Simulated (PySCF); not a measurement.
# C5H5O2Si (doublet): what the fields show

Input file:

```
{"job": {"kind": "epr", "basis": "pcH-1"}, "charge": 0, "multiplicity": 2}
C      2.851138     1.945767    -1.192590
C      2.118500     1.206987    -0.591745
Si     1.152200    -0.037424     0.383480
O      1.662016    -0.137381     1.910931
O      0.986477    -1.567746    -0.335451
C     -0.356659    -1.349185    -0.618100
C     -0.689705    -0.153468    -0.141776
C     -1.933540     0.647002    -0.152803
H      1.840567    -0.984280     2.315860
H     -0.884885    -2.134424    -1.127694
H     -2.753073     0.057565    -0.561391
H     -1.803309     1.541125    -0.761945
H     -2.194115     0.965949     0.855496
```

Run with:

```sh
OMP_NUM_THREADS=1 python probes_run.py task.json out
```

Geometry: GFN2-xTB.

All numbers below come from UKS B3LYP, pcH-1 on C H O Si, non-relativistic, mean-field spin-orbit, GIAO in PySCF.

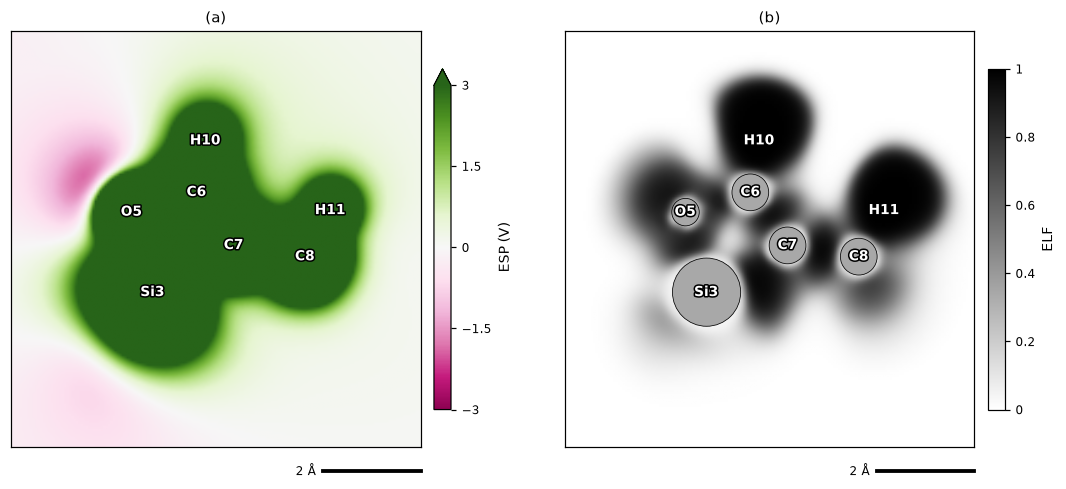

Figure 1. (a) molecular electrostatic potential; (b) ELF on the plane of atoms O5, C6 and C7. Grey discs cover the atomic cores in the ELF map.

Read the bonding off the picture.

Atoms in the plane: Si, O, C and H. C–O (1.39 Å): the ELF peaks at about 0.90 between the atoms: a polar covalent bond. C–C (1.33 Å): the ELF peaks at about 0.90 between the atoms: a short, multiple covalent bond. Si–O (1.70 Å): the ELF peaks at about 0.90 between the atoms; a polar covalent bond. The ELF also peaks beside O5, away from the bonds: non-bonding electrons, paired or unpaired. In this plane, outside the dense part of the molecule, the potential is most negative (−1.9 V) near O5.

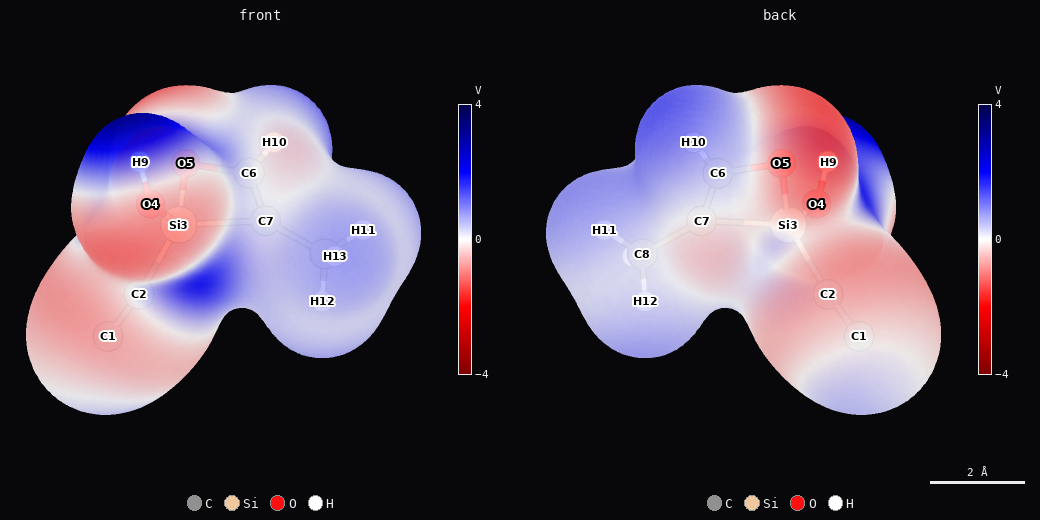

Figure 2. The electrostatic potential painted on the density surface at 0.002 e/bohr³, seen from the front and from behind; red is negative and blue positive.

Which sites attract a positive test charge, and which a negative one?

A positive charge is drawn to the negative regions and a negative charge to the positive ones. The most negative region (about −1.4 V) lies over O5, the most positive (about +3.0 V) over H9. O5 is a likely acceptor of a hydrogen bond.

The PySCF run behind this (13 atoms in its input) needed 1.7 min (wall time) on one thread of Arm Neoverse V1, with a peak memory of 1 GiB. The host was shared with other jobs.
